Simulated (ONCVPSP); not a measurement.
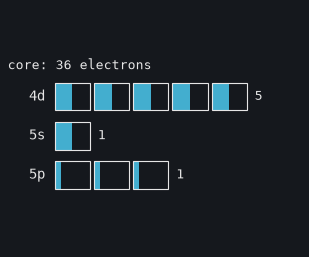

Fig. 1: The valence shells of the reference configuration: a box for each of the 2l + 1 orbitals, shaded by the share of the shell that is filled, with the electron count at the right. The shells are those of the unaltered input.

## Run report: Tc, pseudopotential generation

Technetium (Tc, Z = 43), core [Kr], reference valence 4d5 5s1 5p1, valence charge 7. (This line and the method describe the unaltered input from which the odd one was made.) Level asked for: ONCV potential, LDA (Perdew-Zunger), scalar-relativistic, made with ONCVPSP 4.0.1.

## Input
```
# ATOM AND REFERENCE CONFIGURATION
# atsym  z   nc   nv     iexc    psfile
  Tc 43.00    8    3        3      upf
#
#   n    l    f
    1    0    2.00
    2    0    2.00
    2    1    6.00
    3    0    2.00
    3    1    6.00
    3    2   10.00
    4    0    2.00
    4    1    6.00
    4    2    5.00
    5    0    1.00
    5    1    1.00
#
# PSEUDOPOTENTIAL AND OPTIMIZATION
# lmax
    2
#
#   l,   rc,      ep,       ncon, nbas, qcut
    0    2.10    0.00    3    8    2.50
    1    3.50    0.00    4    8    2.50
    2    1.70    0.00    4    8    8.60
#
# LOCAL POTENTIAL
# lloc, lpopt,  rc(5),   dvloc0
    2    5    1.70    0.00
#
# VANDERBILT-KLEINMAN-BYLANDER PROJECTORs
# l, nproj, debl
    0    2    3.40
    1    3    3.70
    2    0    2.40
#
# MODEL CORE CHARGE
# icmod, fcfact, rcfact
    3    5.00    1.60
#
# LOG DERIVATIVE ANALYSIS
# epsh1, epsh2, depsh
    5.00   -2.00    0.02
#
# OUTPUT GRID
# rlmax, drl
    6.00    0.01
#
# TEST CONFIGURATIONS
# ncnf
    4
# nvcnf
#   n    l    f
    3
    4    2    5.00
    5    0    2.00
    5    1    0.00
#
    3
    4    2    5.00
    5    0    1.00
    5    1    0.00
#
    3
    4    2    5.00
    5    0    0.00
    5    1    0.00
#
    3
    4    2    5.00
    5    0    0.00
    5    1    2.00
#
```

Launched with:
```bash
oncvpsp.x < Tc.dat > Tc.out
```

## The program's output (extracts)
```
ONCVPSP  (Optimized Norm-Conservinng Vanderbilt PSeudopotential)
scalar-relativistic version 4.0.1

ONCVPSP  (Optimized Norm-Conservinng Vanderbilt PSeudopotential)
scalar-relativistic version 4.0.1 03/01/2019

While it is not required under the terms of the GNU GPL, it is
suggested that you cite D. R. Hamann, Phys. Rev. B 88, 085117 (2013)
in any publication utilizing these pseudopotentials.

test_data: must have epsh2 > epsh1
ERROR: test_data found   1 ERROR; stopping
```

## What the run reported

```
quantity                      value
 outcome     refused by the program
hardware  1 CPU thread, shared host
```

## What went wrong

This input holds a deliberate fault: epsh1 and epsh2 swapped. The generator stopped with the message “test_data: must have epsh2 > epsh1”.

The ONCVPSP run behind this lasted 0.01 s of wall time on one thread (processor not recorded).
